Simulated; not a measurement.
# AlFH2: molecular dynamics

The plan is to follow the molecule's vibrations and see whether its bonds hold. The start is relaxed first. Runs: 250 steps of 0.5 fs under a Langevin thermostat at 1500 K; 250 steps of 0.5 fs under a Nosé-Hoover thermostat at 300 K.

All numbers below are computed with an electronic-structure code (RKS B3LYP-D4/def2-SVP).

## (1) The structure to begin with

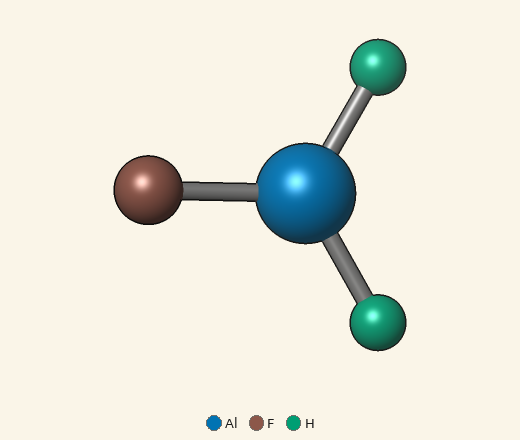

Start, viewed from a chosen angle; aluminium blue, fluorine brown, hydrogen teal.

Structure file:

```xyz
4

Al    0.0000    0.0000    0.0000
F     0.0000    0.0000    1.6900
H     1.3510    0.0000   -0.7800
H    -1.3510    0.0000   -0.7800
```

## (2) Preparing the start

Input file input.yaml:

```yaml
crystal:
  periodic: [false, false, false]
  atoms:
    - { symbol: Al, position_ang: [0.0, 0.0, 0.0] }
    - { symbol: F, position_ang: [0.0, 0.0, 1.69] }
    - { symbol: H, position_ang: [1.351, 0.0, -0.78] }
    - { symbol: H, position_ang: [-1.351, 0.0, -0.78] }
basis:
  gaussian: { orbitals: def2-SVP }
hamiltonian:
  xc: b3lyp
  dispersion: d4
relax:
  f_tol: 0.02
  max_steps: 40
```

Command:

```bash
$ dft run input.yaml --threads 1 --pin off --max-ram 2048MiB --backend cpu --events-out ev --progress --plain --runs-dir out
```

Log, cut to the lines that bear on the results:

```text
Warning: RAYON_NUM_THREADS=1 ignored (pool sized by the plan → 1); use --threads N
[...]
Functional definition: B3LYP
[...]
413 factors; integrals over basis functions are off by at most 4.3e-4 eV
[...]
mean field -9344.15389436 eV, -343.3913219226 hartree, gradient 2.2e-5 eV, S^2 0.000000; 0 other end points of the search recorded, 0 dependent functions left out
[...]
reference -9344.15409898 eV, -343.3913294424 hartree; 12, 12 occupied and 30, 30 virtual orbitals, 413 factors
relax step   1: F+E_penalty+E_count = -9344.20674858 eV  Δ(F+E_penalty+E_count) = +0.000e0 eV  max|allowed force component| = 6.612e-1 eV/Å  Δτ_max = 0.0000 Å  (22 SCF iters, accepted)
[...]
relax step   3: F+E_penalty+E_count = -9344.23556739 eV  Δ(F+E_penalty+E_count) = -1.787e-3 eV  max|allowed force component| = 8.142e-2 eV/Å  Δτ_max = 0.0101 Å  (21 SCF iters, accepted)
[...]
relax step   4: F+E_penalty+E_count = -9344.23567499 eV  Δ(F+E_penalty+E_count) = -1.076e-4 eV  max|allowed force component| = 1.567e-3 eV/Å  Δτ_max = 0.0018 Å  (16 SCF iters, accepted)
413 factors; integrals over basis functions are off by at most 4.4e-4 eV
[...]
mean field -9344.18273284 eV, -343.3923817173 hartree, gradient 5.4e-5 eV, S^2 0.000000; 1 other end points of the search recorded, 0 dependent functions left out
[...]
reference -9344.18293866 eV, -343.3923892811 hartree; 12, 12 occupied and 30, 30 virtual orbitals, 413 factors
Total energy: -9344.23588081 eV, -343.3943348694 hartree
Atom 0 at     0.000000     0.000000    -0.028483 Å, force     0.000000    -0.000000     0.001567 eV/Å
Atom 1 at    -0.000000    -0.000000     1.640274 Å, force     0.000000     0.000000     0.000039 eV/Å
Atom 2 at     1.405650    -0.000000    -0.740896 Å, force     0.000448     0.000000    -0.000803 eV/Å
Atom 3 at    -1.405650    -0.000000    -0.740896 Å, force    -0.000448     0.000000    -0.000803 eV/Å
Dipole moment:     0.000000     0.000000    -0.275414 e Å
```

Run time: 3.8 s. Hardware: 1 thread of Arm Neoverse V1, shared host; peak memory 0.099 GiB.

Relaxation path:

| step | energy from step 1 (eV) | largest force component (eV/Å) |
| --- | --- | --- |
| 1 | 0.0000 | 0.6612 |
| 2 | -0.0270 | 0.3245 |
| 3 | -0.0288 | 0.0814 |
| 4 | -0.0289 | 0.0016 |

Step 1 is the start.

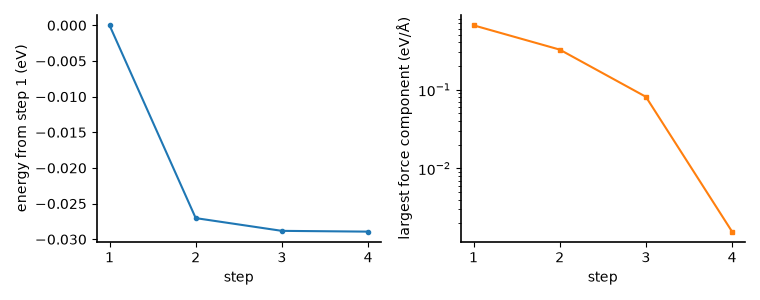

Energy and largest force along the relaxation.

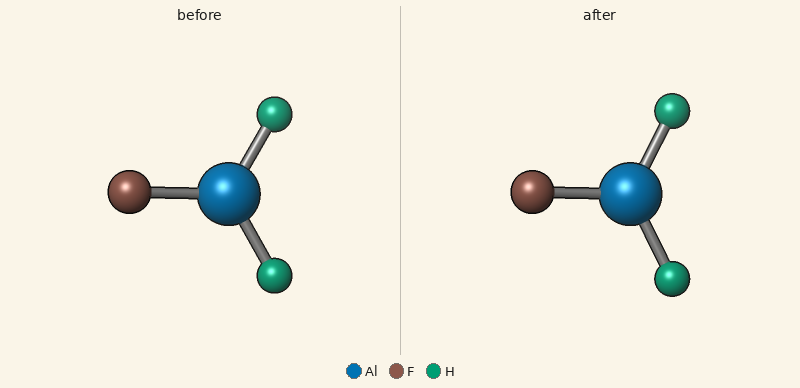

The structure before (left) and after (right), drawn at the same scale.

After: Bond lengths: Al1–F2 1.669 Å, Al1–H3 1.576 Å, Al1–H4 1.576 Å. Angles: F2–Al1–H3 116.9°, F2–Al1–H4 116.9°, H3–Al1–H4 126.2°.

## (3) Run 1

250 steps of 0.5 fs under a Langevin thermostat at 1500 K, from the relaxed start.

Input file input.yaml:

```yaml
crystal:
  periodic: [false, false, false]
  atoms:
    - { symbol: Al, position_ang: [0.0, 0.0, -0.028483] }
    - { symbol: F, position_ang: [0.0, 0.0, 1.640274] }
    - { symbol: H, position_ang: [1.40565, 0.0, -0.740896] }
    - { symbol: H, position_ang: [-1.40565, 0.0, -0.740896] }
basis:
  gaussian: { orbitals: def2-SVP }
hamiltonian:
  xc: b3lyp
  dispersion: d4
md:
  timestep: 0.5
  n_steps: 250
  ensemble: nvt_langevin
  temperature: 1500.0
  initial_velocities: maxwell_boltzmann
  seed: 783198
  friction: 0.001
```

Command:

```bash
$ dft run input.yaml --threads 1 --pin off --max-ram 2048MiB --backend cpu --events-out ev --progress --plain --runs-dir out
```

Log, cut to the lines that bear on the results:

```text
Warning: RAYON_NUM_THREADS=1 ignored (pool sized by the plan → 1); use --threads N
[...]
[... 1 set-up line as earlier in the session ...]
[...]
414 factors; integrals over basis functions are off by at most 4.4e-4 eV
[...]
mean field -9344.18273289 eV, -343.3923817191 hartree, gradient 2.6e-5 eV, S^2 0.000000; 0 other end points of the search recorded, 0 dependent functions left out
[...]
reference -9344.18293871 eV, -343.3923892829 hartree; 12, 12 occupied and 30, 30 virtual orbitals, 414 factors
md step     0: t =     0.00 fs  T =  1125.0 K  F+E_penalty+E_count = -9344.23567504 eV  E_kin = 0.581670 eV  (21 SCF iters)
[...]
md step    18: t =     9.00 fs  T =   814.8 K  F+E_penalty+E_count = -9344.11597347 eV  E_kin = 0.421262 eV  (20 SCF iters, 3 dispersion substeps)
[...]
md step    36: t =    18.00 fs  T =   882.5 K  F+E_penalty+E_count = -9344.17740700 eV  E_kin = 0.456269 eV  (20 SCF iters, 3 dispersion substeps)
[...]
md step    54: t =    27.00 fs  T =   789.5 K  F+E_penalty+E_count = -9344.17372297 eV  E_kin = 0.408200 eV  (20 SCF iters, 3 dispersion substeps)
[...]
md step    72: t =    36.00 fs  T =   829.3 K  F+E_penalty+E_count = -9344.15381151 eV  E_kin = 0.428793 eV  (20 SCF iters, 3 dispersion substeps)
md step    73: t =    36.50 fs  T =   732.4 K  F+E_penalty+E_count = -9344.11098077 eV  E_kin = 0.378683 eV  (20 SCF iters, 3 dispersion substeps)
md step    74: t =    37.00 fs  T =   621.4 K  F+E_penalty+E_count = -9344.06238135 eV  E_kin = 0.321299 eV  (20 SCF iters, 3 dispersion substeps)
```

## (4) More of the same log: dynamics from the start

The log, continued, cut to the lines that bear on the results:

```text
md step    75: t =    37.50 fs  T =   515.9 K  F+E_penalty+E_count = -9344.01390783 eV  E_kin = 0.266744 eV  (20 SCF iters, 3 dispersion substeps)
[...]
md step    99: t =    49.50 fs  T =   314.5 K  F+E_penalty+E_count = -9343.91158271 eV  E_kin = 0.162610 eV  (20 SCF iters, 3 dispersion substeps)
[...]
md step   123: t =    61.50 fs  T =   950.6 K  F+E_penalty+E_count = -9344.20612243 eV  E_kin = 0.491520 eV  (20 SCF iters, 3 dispersion substeps)
[...]
md step   147: t =    73.50 fs  T =   343.6 K  F+E_penalty+E_count = -9343.89565508 eV  E_kin = 0.177664 eV  (21 SCF iters, 3 dispersion substeps)
[...]
md step   170: t =    85.00 fs  T =   676.4 K  F+E_penalty+E_count = -9344.06188350 eV  E_kin = 0.349721 eV  (20 SCF iters, 3 dispersion substeps)
md step   171: t =    85.50 fs  T =   722.1 K  F+E_penalty+E_count = -9344.08865912 eV  E_kin = 0.373373 eV  (20 SCF iters, 3 dispersion substeps)
```

## (5) The log goes on: dynamics from the start

Output, continued, cut to the lines that bear on the results:

```text
md step   172: t =    86.00 fs  T =   782.3 K  F+E_penalty+E_count = -9344.10467803 eV  E_kin = 0.404485 eV  (20 SCF iters, 3 dispersion substeps)
[...]
md step   191: t =    95.50 fs  T =   816.8 K  F+E_penalty+E_count = -9344.15005442 eV  E_kin = 0.422294 eV  (20 SCF iters, 3 dispersion substeps)
[...]
md step   210: t =   105.00 fs  T =   685.5 K  F+E_penalty+E_count = -9344.09619154 eV  E_kin = 0.354449 eV  (20 SCF iters, 3 dispersion substeps)
[...]
md step   229: t =   114.50 fs  T =   713.0 K  F+E_penalty+E_count = -9344.11029944 eV  E_kin = 0.368659 eV  (20 SCF iters, 3 dispersion substeps)
[...]
md step   248: t =   124.00 fs  T =   538.3 K  F+E_penalty+E_count = -9344.00321684 eV  E_kin = 0.278299 eV  (21 SCF iters, 3 dispersion substeps)
md step   249: t =   124.50 fs  T =   482.6 K  F+E_penalty+E_count = -9343.96799313 eV  E_kin = 0.249511 eV  (21 SCF iters, 3 dispersion substeps)
[...]
md step   250: t =   125.00 fs  T =   443.8 K  F+E_penalty+E_count = -9343.93818508 eV  E_kin = 0.229442 eV  (21 SCF iters, 3 dispersion substeps)
Total energy: -9343.93839455 eV, -343.3834024507 hartree
Atom 0 at    -0.082057     0.240973    -0.162356 Å, force     0.036757     0.699950     0.612954 eV/Å
Atom 1 at     0.158846     0.147988     1.546256 Å, force    -0.264423    -0.016090    -1.539820 eV/Å
Atom 2 at    -1.288697     1.407291    -0.638778 Å, force     1.123984    -1.245316     0.346549 eV/Å
Atom 3 at     1.012425    -0.626761    -1.092077 Å, force    -0.896318     0.561457     0.580317 eV/Å
Dipole moment:    -0.069143    -0.056952    -0.327178 e Å
```

It took 2.8 min on 1 thread of Arm Neoverse V1, shared host; peak memory 0.083 GiB.

## (6) Frames and traces

One step in 10; energies are changes from step 0:

| time (fs) | T (K) | potential energy change (meV/atom) |
| --- | --- | --- |
| 0.0 | 1125 | 0.0 |
| 5.0 | 280 | 101.3 |
| 10.0 | 965 | 21.0 |
| 15.0 | 530 | 70.1 |
| 20.0 | 507 | 56.7 |
| 25.0 | 569 | 48.2 |
| 30.0 | 412 | 72.3 |
| 35.0 | 894 | 9.4 |
| 40.0 | 299 | 87.7 |
| 45.0 | 786 | 28.7 |
| 50.0 | 433 | 66.8 |
| 55.0 | 454 | 61.4 |
| 60.0 | 728 | 28.0 |
| 65.0 | 454 | 76.9 |
| 70.0 | 651 | 42.5 |
| 75.0 | 444 | 75.3 |
| 80.0 | 827 | 22.1 |
| 85.0 | 676 | 43.4 |
| 90.0 | 344 | 83.6 |
| 95.0 | 789 | 30.1 |
| 100.0 | 503 | 58.0 |
| 105.0 | 686 | 34.9 |
| 110.0 | 294 | 83.8 |
| 115.0 | 654 | 36.4 |
| 120.0 | 793 | 26.1 |
| 125.0 | 444 | 74.4 |

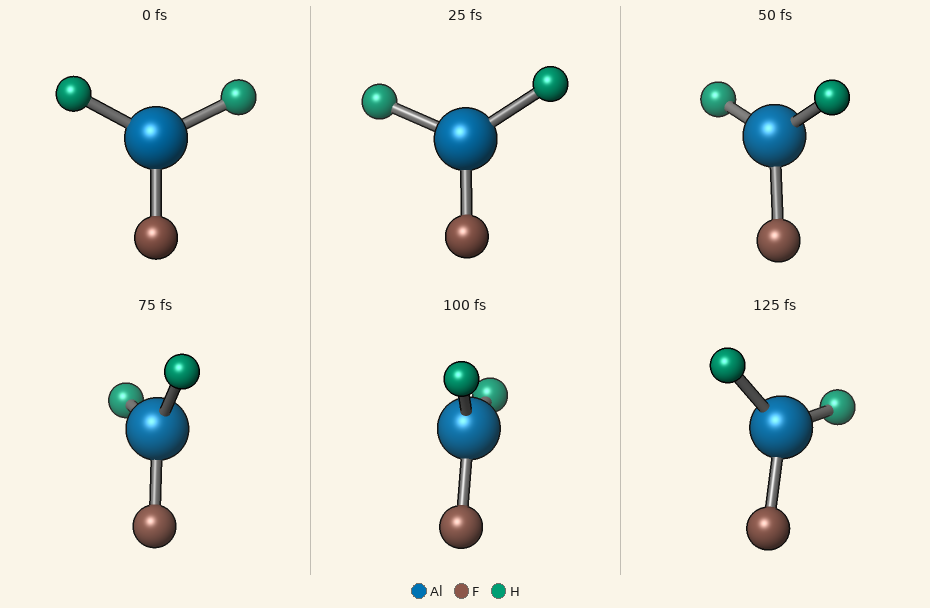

The system at six times, viewed from a chosen angle. Sticks join atoms within a bonding distance in each frame.

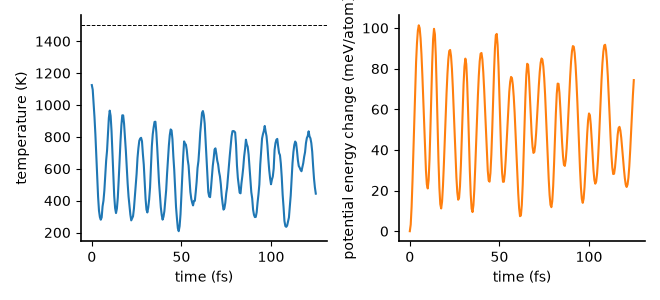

Time series of the run, each on its own scale. The dashed line is the set temperature.

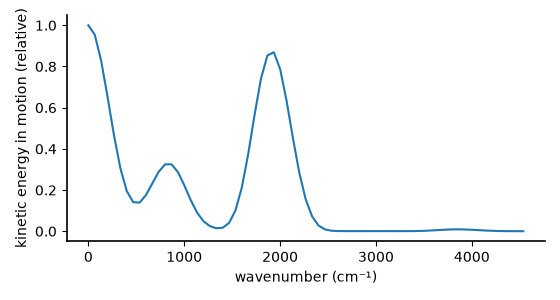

Power spectrum of the mass-weighted velocities; a run of 125 fs resolves no finer than about 530 cm⁻¹.

Maxima of the velocity power spectrum (cm⁻¹, relative height; resolution about 530 cm⁻¹): 870 (33), 1930 (87).

(Part 1 of 2 ends here.)
